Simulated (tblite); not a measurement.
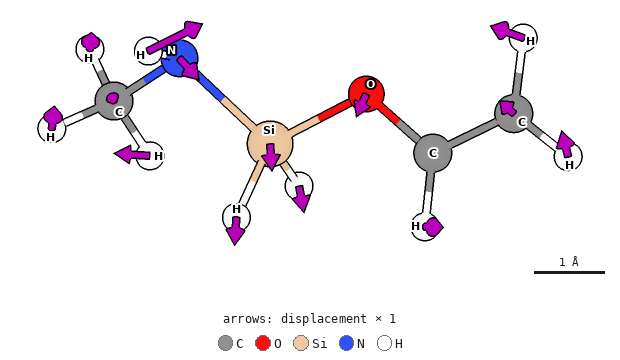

This is a relaxation of C$_{3}$H$_{9}$NOSi. The starting structure is drawn; purple arrows show the displacements, at their true length. The two geometries are superimposed by the best rigid fit.

The picture is a ball-and-stick view, seen at a tilt.

These are results of tblite 0.8.0, GFN2-xTB geometry optimisation, gas phase, not measurements. 

Atoms of which element are displaced furthest, and by how much?

Hydrogen: up to 1.04 Å, against 0.48 Å for nitrogen.

What happened in the run?

The largest move after the best rigid fit is that of an H atom, 1.04 Å. By element the largest moves are H 1.04 Å, N 0.48 Å, Si 0.42 Å, O 0.38 Å, C 0.32 Å. Among the contacts that change: O–Si 1.734 → 1.629 Å, N–Si 1.801 → 1.705 Å, C–N 1.474 → 1.438 Å, H–N 1.044 → 1.009 Å. Bond angles that change, for instance: Si–N–C 105.1° → 122.6°, Si–N–H 105.0° → 118.6°, C–O–Si 117.5° → 128.8°. The energy falls by 0.885 eV in 105 geometry steps.

The GFN2-xTB geometry optimisation behind this (15 atoms in its input) took 0.47 s of wall time on one thread of Arm Neoverse V2, with a peak memory of 0.18 GiB. The host was shared with other jobs, which can slow a run.
